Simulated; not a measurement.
## Electronic structure of C2H4Si2 (SMILES [SiH3]C1=[Si]=C1) in real space

```xyz
8

Si    0.5952    0.9903    0.4925
C    -0.1578   -0.3836   -0.5576
Si   -0.4503   -1.2749   -2.2028
C    -0.9554   -1.4834   -0.4279
H     2.0988    0.9144    0.3738
H     0.1317    2.3208   -0.0510
H     0.2057    0.8847    1.9509
H    -1.4679   -1.9683    0.4222
```

Level of theory: RKS revPBE/cc-pVDZ.

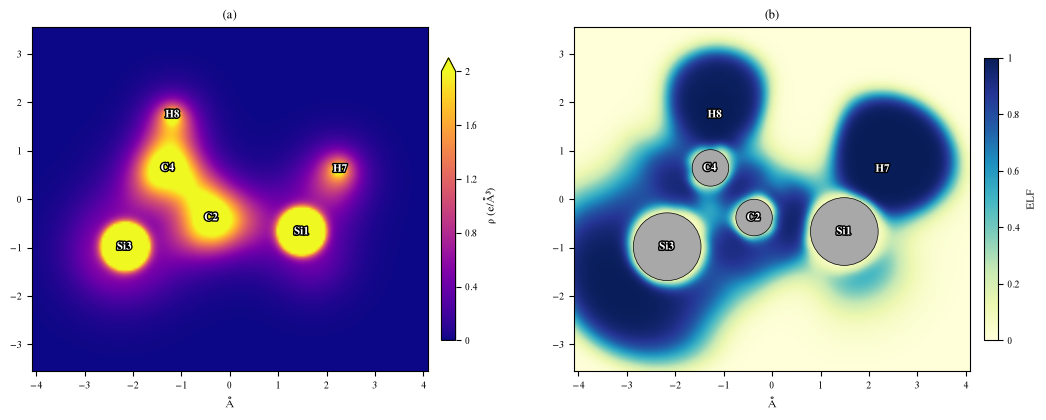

Figure 1. (a) total electron density; (b) electron localisation function on the plane of atoms C2, Si3 and C4. Grey discs cover the atomic cores in the ELF map.

> What does the map show?

- The section cuts through Si, C and H sites.
- C–C (1.36 Å): the density is about 2.1 e/Å³ at the midpoint; the ELF peaks at about 0.90 between the atoms; localised, covalent bonding.
- C–Si (1.86 Å): ρ at the midpoint is about 0.8 e/Å³; the ELF peaks at about 0.80 between the atoms; a covalent bond.
- C–H (1.10 Å): ρ at the midpoint is about 1.9 e/Å³; the ELF climbs to about 1 towards the hydrogen, as it does in any bond to H: a covalent bond by its length.
- Si–H (1.51 Å): ρ is about 0.72 e/Å³ halfway; the ELF climbs to about 1 towards the hydrogen.
- The ELF also peaks beside Si3, away from the bonds: lone-pair regions.

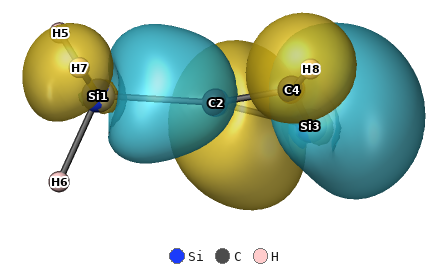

Figure 2. The HOMO at ±0.08 Å⁻³ᐟ² (yellow and cyan are the two phases), seen from one side.

> Where does this orbital lie, and at what energy?

It lies mainly on Si3 (about 35 %), C2 (about 25 %), C4 (about 20 %) and Si1 (about 10 %). Its energy is −5.85 eV.

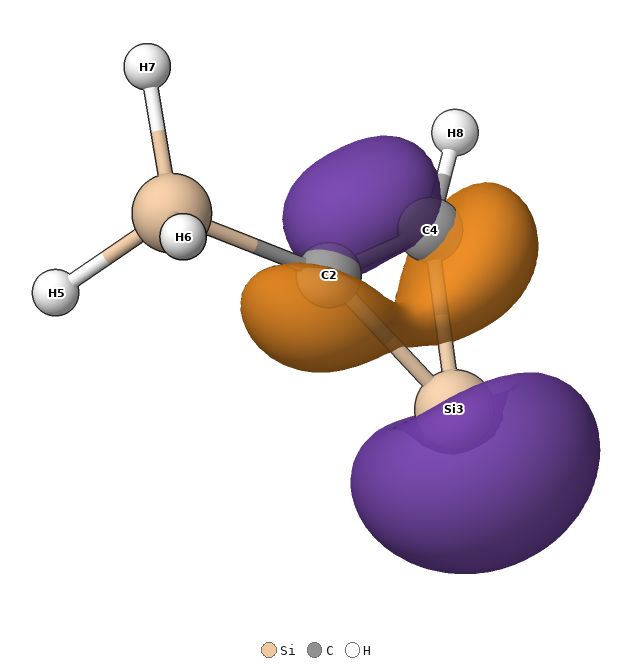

Figure 3. The HOMO−1 at ±0.15 Å⁻³ᐟ² (orange and purple are the two phases), seen at a tilt.

> Where does this orbital lie, and at what energy?

By Hirshfeld shares it lies mainly on Si3 (about 60 %), C4 (about 20 %) and C2 (about 15 %). Its energy is −6.05 eV.

Run time: the revPBE/cc-pVDZ relaxation behind this (8 atoms in its input) needed 29 s of wall time on one thread of Arm Neoverse V1, with a peak memory of 0.12 GiB. Command: `dft run input.yaml --threads 1 --pin off --max-ram 2048MiB --backend cpu --events-out ev --progress --plain --runs-dir out`. The host was shared, and the program was a development build.
